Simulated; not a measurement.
# A breaking trace: 1-atom Rh bridge, between Rh (111) faces with pyramids, part 7 of 7

Wanted: the geometry, energy and conductance at each step of a pull.

DFT PBE, plane waves, PAW; relaxation of a junction, electrodes held but for their tips (the session's first sound run).

So far, conductance of the junction (G₀): step 3 (the open system, displacement 0 Å) 1.86; step 9 (displacement 0.9 Å) 0.458; step 11 (displacement 1.2 Å) 0.287; step 13 (displacement 1.5 Å) 0.175; step 15 (displacement 1.9 Å) 0.0852.

**18. Transmission, displacement 2.4 Å**

This step: DFT PBE, plane waves, PAW; transmission of a junction between electrodes.

The transmission is computed for this geometry in the same way.

Input file input.yaml:

```yaml
crystal:
  lattice:
    - [8.1246569158, 0.0, 0.0]
    - [4.0623284579, 7.0361592861, 0.0]
    - [0.0, 0.0, 26.8664827141]
  atoms:
    - { symbol: Rh, position: [0.722222222, 0.722222222, 0.0] }
    - { symbol: Rh, position: [0.722222222, 0.055555556, 0.0] }
    - { symbol: Rh, position: [0.722222222, 0.388888889, 0.0] }
    - { symbol: Rh, position: [0.055555556, 0.722222222, 0.0] }
    - { symbol: Rh, position: [0.055555556, 0.055555556, 0.0] }
    - { symbol: Rh, position: [0.055555556, 0.388888889, 0.0] }
    - { symbol: Rh, position: [0.388888889, 0.722222222, 0.0] }
    - { symbol: Rh, position: [0.388888889, 0.055555556, 0.0] }
    - { symbol: Rh, position: [0.388888889, 0.388888889, 0.0] }
    - { symbol: Rh, position: [0.833333333, 0.833333333, 0.082305211] }
    - { symbol: Rh, position: [0.833333333, 0.166666667, 0.082305211] }
    - { symbol: Rh, position: [0.833333333, 0.5, 0.082305211] }
    - { symbol: Rh, position: [0.166666667, 0.833333333, 0.082305211] }
    - { symbol: Rh, position: [0.166666667, 0.166666667, 0.082305211] }
    - { symbol: Rh, position: [0.166666667, 0.5, 0.082305211] }
    - { symbol: Rh, position: [0.5, 0.833333333, 0.082305211] }
    - { symbol: Rh, position: [0.5, 0.166666667, 0.082305211] }
    - { symbol: Rh, position: [0.5, 0.5, 0.082305211] }
    - { symbol: Rh, position: [0.944444444, 0.944444444, 0.164610422] }
    - { symbol: Rh, position: [0.944444444, 0.277777778, 0.164610422] }
    - { symbol: Rh, position: [0.944444445, 0.611111111, 0.164610422] }
    - { symbol: Rh, position: [0.277777778, 0.944444444, 0.164610422] }
    - { symbol: Rh, position: [0.277777778, 0.277777778, 0.164610422] }
    - { symbol: Rh, position: [0.277777778, 0.611111111, 0.164610422] }
    - { symbol: Rh, position: [0.611111111, 0.944444444, 0.164610422] }
    - { symbol: Rh, position: [0.611111111, 0.277777778, 0.164610422] }
    - { symbol: Rh, position: [0.611111111, 0.611111111, 0.164610422] }
    - { symbol: Rh, position: [0.3946086589, 0.3946080614, 0.2420322137] }
    - { symbol: Rh, position: [0.7107847853, 0.3946079417, 0.2420319902] }
    - { symbol: Rh, position: [0.3946085999, 0.710784073, 0.2420320982] }
    - { symbol: Rh, position: [0.5000002171, 0.5000000317, 0.3175063866] }
    - { symbol: Rh, position: [0.5000355925, 0.5000017646, 0.4002919639] }
    - { symbol: Rh, position: [0.5000002977, 0.5000000013, 0.6010144032] }
    - { symbol: Rh, position: [0.6056355531, 0.6056356171, 0.676064675] }
    - { symbol: Rh, position: [0.2887287897, 0.6056355867, 0.6760646576] }
    - { symbol: Rh, position: [0.6056355175, 0.2887288297, 0.6760646678] }
    - { symbol: Rh, position: [0.388888889, 0.388888889, 0.753084367] }
    - { symbol: Rh, position: [0.388888889, 0.722222222, 0.753084367] }
    - { symbol: Rh, position: [0.388888889, 0.055555556, 0.753084367] }
    - { symbol: Rh, position: [0.722222222, 0.388888889, 0.753084367] }
    - { symbol: Rh, position: [0.722222222, 0.722222222, 0.753084367] }
    - { symbol: Rh, position: [0.722222222, 0.055555556, 0.753084367] }
    - { symbol: Rh, position: [0.055555556, 0.388888889, 0.753084367] }
    - { symbol: Rh, position: [0.055555556, 0.722222222, 0.753084367] }
    - { symbol: Rh, position: [0.055555556, 0.055555556, 0.753084367] }
    - { symbol: Rh, position: [0.5, 0.5, 0.835389579] }
    - { symbol: Rh, position: [0.5, 0.833333333, 0.835389579] }
    - { symbol: Rh, position: [0.5, 0.166666667, 0.835389579] }
    - { symbol: Rh, position: [0.833333333, 0.5, 0.835389579] }
    - { symbol: Rh, position: [0.833333333, 0.833333333, 0.835389579] }
    - { symbol: Rh, position: [0.833333333, 0.166666667, 0.835389579] }
    - { symbol: Rh, position: [0.166666667, 0.5, 0.835389579] }
    - { symbol: Rh, position: [0.166666667, 0.833333333, 0.835389579] }
    - { symbol: Rh, position: [0.166666667, 0.166666667, 0.835389579] }
    - { symbol: Rh, position: [0.611111111, 0.611111111, 0.917694789] }
    - { symbol: Rh, position: [0.611111111, 0.944444444, 0.917694789] }
    - { symbol: Rh, position: [0.611111111, 0.277777778, 0.917694789] }
    - { symbol: Rh, position: [0.944444445, 0.611111111, 0.917694789] }
    - { symbol: Rh, position: [0.944444444, 0.944444444, 0.917694789] }
    - { symbol: Rh, position: [0.944444444, 0.277777778, 0.917694789] }
    - { symbol: Rh, position: [0.277777778, 0.611111111, 0.917694789] }
    - { symbol: Rh, position: [0.277777778, 0.944444444, 0.917694789] }
    - { symbol: Rh, position: [0.277777778, 0.277777778, 0.917694789] }
kpoints:
  mp_grid: { grid: [4, 4, 1] }
scf:
  occupations: { method: fermi_dirac, width: 0.1 }
hamiltonian:
  xc: pbe
output:
  transmission:
    leads: [[54, 0]]
    e_range: [-0.42, 0.42]
    de: 0.035
    kmesh: [4, 4]
  write_potential: true
  write_density: true
  volumetric_format: npy
```

Command:

```
> dft run input.yaml --threads 16 --pin off --max-ram 61440MiB --backend cuda --events-out ev --progress --plain --runs-dir out --max-vram 78GiB
```

Numbers of over 12 decimals in the logs are rounded to 6 here.

The log of the run:

```text
Warning: at least one further symmetry operation maps every atom of the structure, as the run holds it, onto an atom to within 3.85e-5 (fractional), and is not used: no operation is sought that the atoms, as the run holds them, miss by more than 2.00e-5, twice crystal.symmetry.tolerance (1.0e-5). The run uses 1 unitary operations. The run imposes no operation that its atoms and lattice do not hold. Figures that only  [...]
[...]
Crystal: 63 atoms, lattice volume = 1535.860 Å³
[...]
transmission: 196 of 480 steps passed
[...]
SCF converged after 13 iterations
[...]
--- Transmission ---
  basis      : 499 plane waves across, 48 finite elements along
  points     : 10, standing for a mesh of 4 x 4
  on the GPU : 10 of these points
[...]
filled         : 22.6 meV under the level at which it is neutral
    channels       : 1.462500e1 a spin
[...]
junction   : crystal 0 to crystal 0, -0.41 to 24.25 Å
    transmission   : 2.991674e-2 a spin
[...]
resistance     : 2.2324e-1 Ω µm² beyond half of each lead's own
```

Run time: 4.5 min. Hardware: 1 × NVIDIA GB200 with 16 threads of Arm Neoverse V2, shared host; peak memory 6.5 GiB; 37 min of CPU time.

The transmission, one spin by energy, zero at the Fermi level:

```
energy (eV)  transmission, one spin
     -0.420                  0.0255
     -0.385                  0.0264
     -0.315                  0.0256
     -0.280                  0.0262
     -0.210                  0.0282
     -0.175                  0.0274
     -0.140                  0.0224
     -0.070                  0.0259
     -0.035                  0.0260
      0.000                  0.0299
      0.035                  0.0348
      0.070                  0.0501
      0.140                     0.1
      0.175                   0.121
      0.210                   0.112
      0.245                   0.123
      0.280                   0.108
      0.315                  0.0961
      0.385                  0.0911
      0.420                  0.0854
```

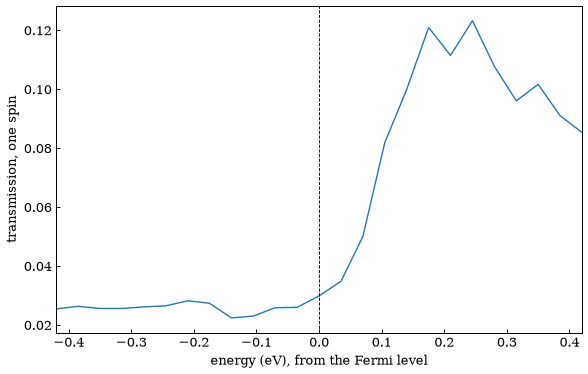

Transmission, one spin, plotted against energy.

The conductance is 0.0330 G₀. The conductance is 0.39 times that of the last run that gave one. The lead's Hamiltonian steps by 28.3 meV, which the program calls too much for a lead. The largest term of the program's error estimate is 166 %, from the steps of its leads' Hamiltonians or their offsets.

**19. Comparing the runs**

Times are for 1 × NVIDIA GB200 with 16 threads of Arm Neoverse V2, shared host. Results by setting:

```
no.  displacement (Å)  conductance at 300 K (G₀)     time  memory (GiB)
  1                 0                      1.858  4.4 min           6.3
  2               0.3                      1.560  4.1 min           6.3
  3               0.6                     0.7098  4.4 min           6.4
  4               0.9                     0.4580  4.4 min           6.4
  5               1.2                     0.2867  4.5 min           6.4
  6               1.5                     0.1746  4.5 min           6.4
  7               1.9                    0.08517  4.7 min           6.4
  8               2.4                    0.03298  4.5 min           6.5
```

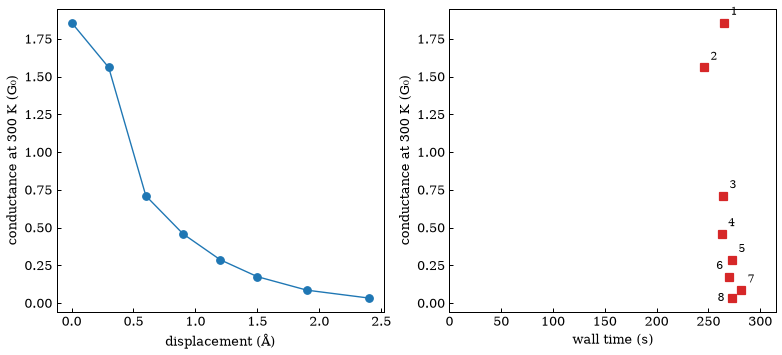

The series as plots; the last panel sets the first result against cost, with the runs numbered as in the table.

The runs together. Table of transmission by energy, zero at the Fermi level:

```
energy (eV)     0   0.3    0.9    1.2     1.9     2.4
     -0.420  2.25  2.02  0.567  0.316  0.0743  0.0255
     -0.315  2.61  2.13  0.593  0.323  0.0750  0.0256
     -0.280  2.92  2.73  0.557  0.314  0.0754  0.0262
     -0.210  2.17  2.18  0.518  0.315  0.0798  0.0282
     -0.105  1.67  1.52  0.425  0.253  0.0645  0.0231
      0.000  1.88  1.56  0.447  0.275  0.0782  0.0299
      0.105  2.29  2.10  0.652  0.489   0.191  0.0819
      0.210  2.33  2.27  0.891  0.676   0.262   0.112
      0.315  2.63  2.60  0.988  0.679   0.234  0.0961
      0.420  2.19  2.24   1.02  0.652   0.210  0.0854
```

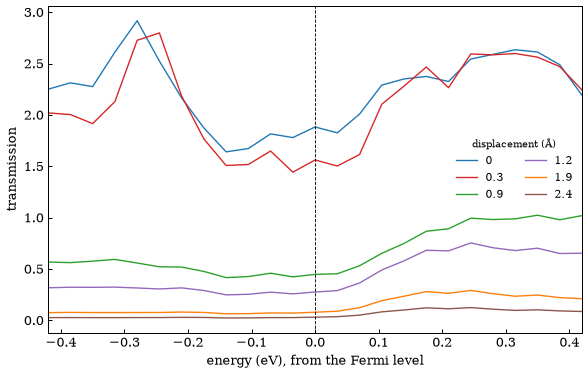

Transmission, plotted against energy.

**20. What came out**

```json
{
 "conductance at 0 Å": "1.86 G₀",
 "conductance at 0.3 Å": "1.56 G₀",
 "conductance at 0.6 Å": "0.710 G₀",
 "conductance at 0.9 Å": "0.458 G₀",
 "conductance at 1.2 Å": "0.287 G₀",
 "conductance at 1.5 Å": "0.175 G₀",
 "conductance at 1.9 Å": "0.0852 G₀",
 "conductance at 2.4 Å": "0.0330 G₀",
 "largest mean force between two steps, from the relaxed energies": "2.57 nN"
}
```

In words: Along the trace the conductance goes from 1.86 G₀ to 0.0330 G₀. The mean force, from the relaxations' energies at zero smearing, peaks at 2.57 nN between 0 and 0.3 Å and falls to 0.06 nN by the last step, so the contact gives way after its peak and the current then tunnels. From the first step to the last, the distance that grows most is that between a tip atom and the bridge, from 2.42 to 5.39 Å. The largest force falls in the first interval, so the trace may begin past the contact's plateau. Only 9 atoms are free. On the relaxations' thin mesh such forces are good to some tenths of a nN. Each step is relaxed from the one before without thermal motion; a real trace also samples thermal rearrangements. Transport is coherent and elastic here: the atoms are frozen, so scattering by vibrations plays no part. The free region is short: held atoms still bear up to 0.9 eV/Å after a relaxation. In 8 runs the program finds the step of the lead's Hamiltonian too large, so longer leads may change the transmission. One term of the program's error estimate for a conductance, of a junction or of the perfect wire, exceeds 1000 % in this session. A junction with open d shells ran without spin, and none was tried there; atoms at the junction may want a moment. A cell with an odd number of electrons ran without spin; a level of the scatterer near the Fermi level could split if spin were allowed.

[Logs are printed without paths, hosts, clocks, repeated set-up lines and the standing remarks that a program may print on its own settings, such as how far it seeks lower states.]

[Hosts, paths, dates, database ids (printed as entryN), source tags and the programs' standing remarks are cut or masked in the printed files.]
